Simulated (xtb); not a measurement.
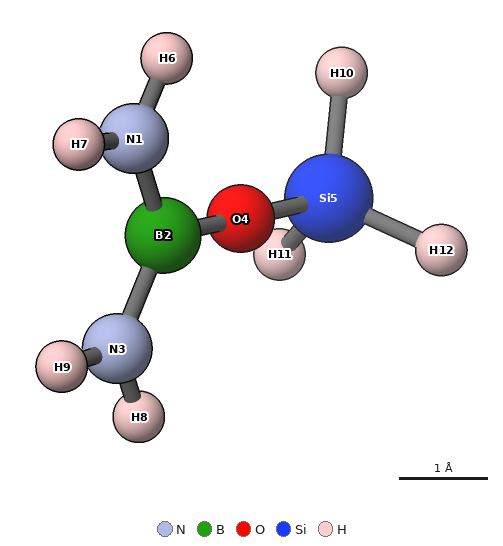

The input geometry (ball-and-stick view, seen at a tilt; atoms are numbered from 1 in the order of the input). Bond lengths as drawn: B–N 1.41 Å, B–O 1.41 Å, H–N 1.00 Å, H–Si 1.45 Å and O–Si 1.61 Å.

Calculation of the molecule and its ions of BSiN₂H₇O

System: BSiN₂H₇O, SMILES NB(N)O[SiH3].
Method: GFN1-xTB (xtb 6.7.1).

The geometry was optimised with GFN1-xTB.

## The program's output
```
* xtb version 6.7.1
   ID    Z sym.   atoms
    1    7 N      1, 3
    2    5 B      2
    3    8 O      4
    4   14 Si     5
    5    1 H      6-12

           -------------------------------------------------
          |                Calculation Setup                |
           -------------------------------------------------

          program call               : xtb mol.xyz --acc 100 --vipea -c 0 --gfn 1 -P 1
          coordinate file            : mol.xyz
          omp threads                :                     1

           -------------------------------------------------
          |                 G F N 1 - x T B                 |
           -------------------------------------------------

      * Hamiltonian:
        H0-scaling (s, p, d)           1.850000    2.250000    2.000000
        zeta-weighting                 0.000000
      * Dispersion:
        s8                             2.400000
        a1                             0.630000
        a2                             5.000000
        s9                             0.000000
      * Repulsion:
        kExp                           1.500000
        rExp                           1.000000
      * Coulomb:
        alpha                          2.000000
        third order                    atomic
        anisotropic                    false
      * Halogen bond correction:
        rad-scale                      1.300000
        damping                        0.440000

          ...................................................
          :                      SETUP                      :
          :.................................................:
          :  # basis functions                  40          :
          :  # atomic orbitals                  39          :
          :  # shells                           25          :
          :  # electrons                        30          :
          :  # halogen bonds                     0          :
          :  max. iterations                   250          :
          :  Hamiltonian                  GFN1-xTB          :
          :  restarted?                      false          :
          :  GBSA solvation                  false          :
          :  PC potential                    false          :
          :  electronic temp.          300.0000000     K    :
          :  accuracy                  100.0000000          :
          :  -> integral cutoff          0.2000000E+02      :
          :  -> integral neglect         0.1000000E-05      :
          :  -> SCF convergence          0.1000000E-03 Eh   :
          :  -> wf. convergence          0.2000000E-02 e    :
          :  Broyden damping             0.4000000          :
          :  net charge                          0          :
          :  unpaired electrons                  0          :
          ...................................................

 iter      E             dE          RMSdq      gap      omega  full diag
   1    -18.4953521 -0.184954E+02  0.747E+00    4.87       0.0  T
   2    -18.5561271 -0.607750E-01  0.429E+00    5.69       1.0  T
   3    -18.5575880 -0.146088E-02  0.900E-01    6.51       1.0  T
   4    -18.5591253 -0.153735E-02  0.265E-01    6.55       1.0  T
   5    -18.5593785 -0.253157E-03  0.202E-01    6.40       1.0  T
   6    -18.5598187 -0.440167E-03  0.149E-02    6.41       1.9  T
   7    -18.5598203 -0.161169E-05  0.646E-03    6.41       4.5  T
   8    -18.5598207 -0.439256E-06  0.999E-04    6.41      28.9  T

   *** convergence criteria satisfied after 8 iterations ***

         #    Occupation            Energy/Eh            Energy/eV
      -------------------------------------------------------------
         1        2.0000           -0.7598107             -20.6755
       ...           ...                  ...                  ...
         9        2.0000           -0.5309905             -14.4490
        10        2.0000           -0.5160888             -14.0435
        11        2.0000           -0.4878318             -13.2746
        12        2.0000           -0.4449673             -12.1082
        13        2.0000           -0.4338251             -11.8050
        14        2.0000           -0.4295616             -11.6890
        15        2.0000           -0.3973967             -10.8137 (HOMO)
        16                         -0.1618030              -4.4029 (LUMO)
        17                         -0.1487857              -4.0487
        18                         -0.1231299              -3.3505
        19                         -0.1158499              -3.1524
        20                         -0.1090976              -2.9687
       ...                                ...                  ...
        39                          1.4281678              38.8624
      -------------------------------------------------------------
                  HL-Gap            0.2355937 Eh            6.4108 eV
             Fermi-level           -0.2795999 Eh           -7.6083 eV

 SCC (total)                   0 d,  0 h,  0 min,  0.018 sec
 SCC setup                      ...        0 min,  0.000 sec (  0.740%)
 Dispersion                     ...        0 min,  0.000 sec (  0.331%)
 classical contributions        ...        0 min,  0.000 sec (  0.139%)
 integral evaluation            ...        0 min,  0.004 sec ( 22.808%)
 iterations                     ...        0 min,  0.005 sec ( 25.043%)
 molecular gradient             ...        0 min,  0.009 sec ( 48.999%)
 printout                       ...        0 min,  0.000 sec (  1.823%)

         :::::::::::::::::::::::::::::::::::::::::::::::::::::
         ::                     SUMMARY                     ::
         :::::::::::::::::::::::::::::::::::::::::::::::::::::
         :: total energy             -18.372420792207 Eh    ::
         :: gradient norm              0.000138561063 Eh/a0 ::
         :: HOMO-LUMO gap              6.410830206453 eV    ::
         ::.................................................::
         :: SCC energy               -18.559820717700 Eh    ::
         :: -> electrostatic           0.065336448724 Eh    ::
         :: repulsion energy           0.190990832355 Eh    ::
         :: dispersion energy         -0.003590906861 Eh    ::
         :: halogen bond corr.         0.000000000000 Eh    ::
         :: add. restraining           0.000000000000 Eh    ::
         :: total charge               0.000000000000 e     ::
         :::::::::::::::::::::::::::::::::::::::::::::::::::::

           -------------------------------------------------
          |        vertical delta SCC IP calculation        |
           -------------------------------------------------

 iter      E             dE          RMSdq      gap      omega  full diag
   1    -17.9912314 -0.179912E+02  0.204E+00    6.41       0.0  T
   2    -17.9595689  0.316625E-01  0.205E+00    6.17       1.0  T
   3    -18.0139739 -0.544050E-01  0.113E+00    7.03       1.0  T
   4    -17.9760525  0.379214E-01  0.179E+00    6.45       1.0  T
   5    -18.0446455 -0.685930E-01  0.334E-01    7.08       1.0  T
   6    -18.0449745 -0.329078E-03  0.305E-01    7.08       1.0  T
   7    -17.9990566  0.459180E-01  0.125E+00    7.04       1.0  T
   8    -18.0255064 -0.264499E-01  0.855E-01    7.06       1.0  T
   9    -18.0474880 -0.219815E-01  0.125E-01    7.08       1.0  T
  10    -18.0479460 -0.458033E-03  0.280E-02    7.09       1.0  T
  11    -18.0479461 -0.603254E-07  0.270E-02    7.09       1.1  T
  12    -18.0479631 -0.170275E-04  0.132E-02    7.09       2.2  T
  13    -18.0479673 -0.418652E-05  0.589E-03    7.08       4.9  T
     SCC iter.                  ...        0 min,  0.006 sec
     gradient                   ...        0 min,  0.008 sec
------------------------------------------------------------------------
empirical IP shift (eV):    4.8455
delta SCC IP (eV):    9.0827
------------------------------------------------------------------------
           -------------------------------------------------
          |        vertical delta SCC EA calculation        |
           -------------------------------------------------

 iter      E             dE          RMSdq      gap      omega  full diag
   1    -18.5416294 -0.185416E+02  0.239E+00    0.10       0.0  T
   2    -18.5801509 -0.385215E-01  0.236E+00    0.81       1.0  T
   3    -18.6110644 -0.309135E-01  0.141E+00    0.35       1.0  T
   4    -18.6064625  0.460188E-02  0.143E+00    0.45       1.0  T
   5    -18.6182245 -0.117620E-01  0.727E-01    0.13       1.0  T
   6    -18.6190516 -0.827129E-03  0.468E-01    0.30       1.0  T
   7    -18.6195491 -0.497443E-03  0.252E-01    0.16       1.0  T
   8    -18.6201629 -0.613796E-03  0.988E-02    0.18       1.0  T
   9    -18.6201745 -0.116238E-04  0.792E-02    0.18       1.0  T
  10    -18.6201954 -0.209366E-04  0.360E-02    0.18       1.0  T
  11    -18.6202028 -0.736052E-05  0.142E-02    0.18       2.0  T
  12    -18.6202041 -0.133781E-05  0.452E-03    0.19       6.4  T
     SCC iter.                  ...        0 min,  0.003 sec
     gradient                   ...        0 min,  0.006 sec
------------------------------------------------------------------------
empirical EA shift (eV):    4.8455
delta SCC EA (eV):   -3.2024
------------------------------------------------------------------------
           -------------------------------------------------
          |                Property Printout                |
           -------------------------------------------------

    * Orbital Energies and Occupations

         #    Occupation            Energy/Eh            Energy/eV
      -------------------------------------------------------------
         1        2.0000           -0.5810650             -15.8116
       ...           ...                  ...                  ...
         4        2.0000           -0.4411300             -12.0038
         5        2.0000           -0.3962668             -10.7830
         6        2.0000           -0.3888202             -10.5803
         7        2.0000           -0.3714477             -10.1076
         8        2.0000           -0.3565627              -9.7026
         9        2.0000           -0.3524410              -9.5904
        10        2.0000           -0.3327888              -9.0556
        11        2.0000           -0.3103514              -8.4451
        12        2.0000           -0.2713357              -7.3834
        13        2.0000           -0.2511262              -6.8335
        14        2.0000           -0.2485348              -6.7630
        15        2.0000           -0.2272314              -6.1833
        16        0.9729            0.0248094               0.6751 (HOMO)
        17        0.0271            0.0316116               0.8602 (LUMO)
        18                          0.0531736               1.4469
        19                          0.0539639               1.4684
        20                          0.0807117               2.1963
        21                          0.0864580               2.3526
        22                          0.1068927               2.9087
        23                          0.1232405               3.3535
        24                          0.1517631               4.1297
        25                          0.1521244               4.1395
        26                          0.1665814               4.5329
        27                          0.2855060               7.7690
       ...                                ...                  ...
        39                          1.6223724              44.1470
      -------------------------------------------------------------
                  HL-Gap            0.0068022 Eh            0.1851 eV
             Fermi-level           -0.0365002 Eh           -0.9932 eV

  Mulliken/CM5 charges         n(s)   n(p)   n(d)
     1N    -0.51778 -0.90520   1.421  4.097  0.000
     2B     0.49449  0.43605   0.793  1.712  0.000
     3N    -0.51765 -0.90507   1.421  4.097  0.000
     4O    -0.40593 -0.39332   1.631  4.775  0.000
     5Si   -0.29889 -0.55619   1.068  2.311  0.921
     6H     0.14730  0.34876   0.853  0.000  0.000
     7H     0.11477  0.31569   0.885  0.000  0.000
     8H     0.14739  0.34886   0.853  0.000  0.000
     9H     0.11481  0.31571   0.885  0.000  0.000
    10H    -0.09373 -0.00279   1.094  0.000  0.000
    11H    -0.09275 -0.00166   1.093  0.000  0.000
    12H    -0.09203 -0.00084   1.092  0.000  0.000

Wiberg/Mayer (AO) data.
largest (>0.10) Wiberg bond orders for each atom

 ---------------------------------------------------------------------------
     #   Z sym  total        # sym  WBO       # sym  WBO       # sym  WBO
 ---------------------------------------------------------------------------
     1   7 N    3.124 --     2 B    1.150     7 H    0.937     6 H    0.934
     2   5 B    3.365 --     1 N    1.150     3 N    1.150     4 O    0.963
     3   7 N    3.124 --     2 B    1.150     9 H    0.937     8 H    0.934
     4   8 O    2.458 --     5 Si   1.395     2 B    0.963
     5  14 Si   4.660 --     4 O    1.395    10 H    0.961    11 H    0.960
                            12 H    0.960
     6   1 H    1.058 --     1 N    0.934
     7   1 H    1.079 --     1 N    0.937
     8   1 H    1.057 --     3 N    0.934
     9   1 H    1.079 --     3 N    0.937
    10   1 H    0.990 --     5 Si   0.961
    11   1 H    0.990 --     5 Si   0.960
    12   1 H    0.990 --     5 Si   0.960
 ---------------------------------------------------------------------------

Topologies differ in total number of bonds
Writing topology from bond orders to xtbtopo.mol

 dipole moment from electron density (au)
     X       Y       Z
  -1.9057   0.1553   3.0607  total (Debye):    9.173

           -------------------------------------------------
          | TOTAL ENERGY              -18.432804195412 Eh   |
          | GRADIENT NORM               0.088534175979 Eh/α |
          | HOMO-LUMO GAP               0.185097161387 eV   |
           -------------------------------------------------

------------------------------------------------------------------------
------------------------------------------------------------------------
 total:
 *  cpu-time:     0 d,  0 h,  0 min,  0.060 sec
 * ratio c/w:     0.998 speedup
 SCF:
 *  cpu-time:     0 d,  0 h,  0 min,  0.051 sec
 * ratio c/w:     0.997 speedup
```

## Standard error
```
normal termination of xtb
```

The run was set up as follows.

## Input file (mol.xyz)
```
12
start
N     -1.23581     1.14895     0.93416
B     -0.41696     0.02844     0.69411
N     -0.31818    -1.03382     1.61356
O      0.32489    -0.03161    -0.49891
Si     1.16002    -0.09520    -1.86918
H     -1.30009     1.89854     0.27390
H     -1.79054     1.25241     1.76051
H      0.26692    -1.82570     1.43322
H     -0.81835    -1.05453     2.48000
H      0.66369     0.92543    -2.77060
H      0.98545    -1.40879    -2.45504
H      2.55576     0.14056    -1.56142
```

Launched with:
```bash
xtb mol.xyz --acc 100 --vipea -c 0 --gfn 1 -P 1 > out.txt 2> xtb.err
```

## Results in brief

```tsv
quantity	value
outcome	converged
electrons treated	30
total energy	−18.372421 hartree
dispersion energy	−0.003591 hartree
basis functions	40
hardware	1 thread of Intel Xeon @ 2.70GHz, 189 GiB of memory available, shared host
peak memory	0.071 GiB
```

## Notes

Settings noted for this run: method = gfn1-xtb; task = vipea; x = {"accuracy": 100}; geo = {"prev": "A"}. These settings are looser than, or depart from, a standard set-up, so the numbers are not reference values for this system.
